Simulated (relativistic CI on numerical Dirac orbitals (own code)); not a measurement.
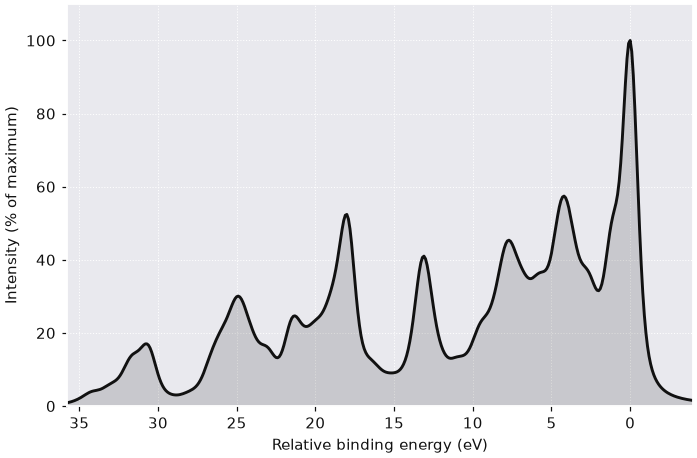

2p photoemission of nominal Ni⁴⁺ (d⁶) with U_dd = 4.3, U_pd = 7.7, 10Dq = 1.8 (ligand 1.4), V(eg) = 1.45, V(t2g) = −0.68 eV, final-state hopping scaled by 0.8. Charge-transfer multiplet model of a cubic metal–ligand cluster, up to 2 ligand holes (L), atomic integrals computed for Dirac–Coulomb–Breit ions and scaled by 0.7, 300 K, Voigt broadening (Lorentzian 0.6 eV, Gaussian 0.8 eV). Energies are counted from the highest peak in the lower part of the range.

**Estimate the charge-transfer energy Δ and the make-up of the ground state.**

Δ = 0.7 eV, below U_dd, on the charge-transfer side of the Zaanen–Sawatzky–Allen scheme. The ground state is 41 % d⁶, 51 % d⁷L and 8 % d⁸L², with 6.68 d electrons and S = 0.07. The main maxima lie at 0.0 eV (100), 4.2 eV (57), 7.7 eV (45), 13.1 eV (41), 18.0 eV (52), 21.3 eV (25), 24.9 eV (30) and 30.7 eV (17), heights in % of the largest. The features below about 15 eV belong to the 2p₃/₂ hole, those above mostly to the 2p₁/₂ hole.
